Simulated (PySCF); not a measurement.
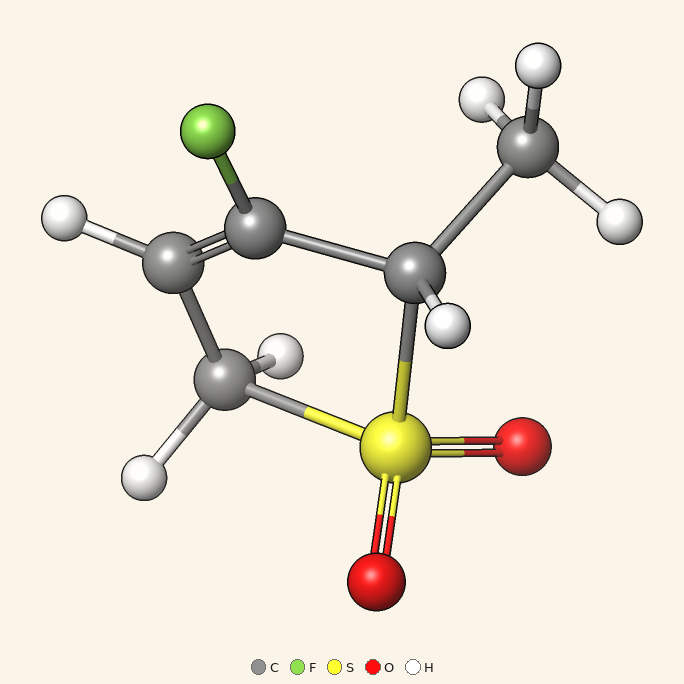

The picture shows a molecular structure as a ball-and-stick model. Multiple sticks mark multiple bonds (one Kekulé form).

Geometry: a frame of a GFN2-xTB molecular-dynamics simulation, not a minimum.

Describe the molecule.

Formula C₅H₇FO₂S. Its SMILES string is `C[C@H]1C(F)=CCS1(=O)=O`. Independent rings (smallest set): 1 of 5 members. Among its groups: alkene, sulfone, C–F bond. Coordination, clear cases only: 2 C trigonal planar; 1 C tetrahedral.

Timing: the PBE0/pcSseg-1 NMR shielding run behind this (16 atoms in its input) needed 85 s of wall time on one thread (processor not recorded).
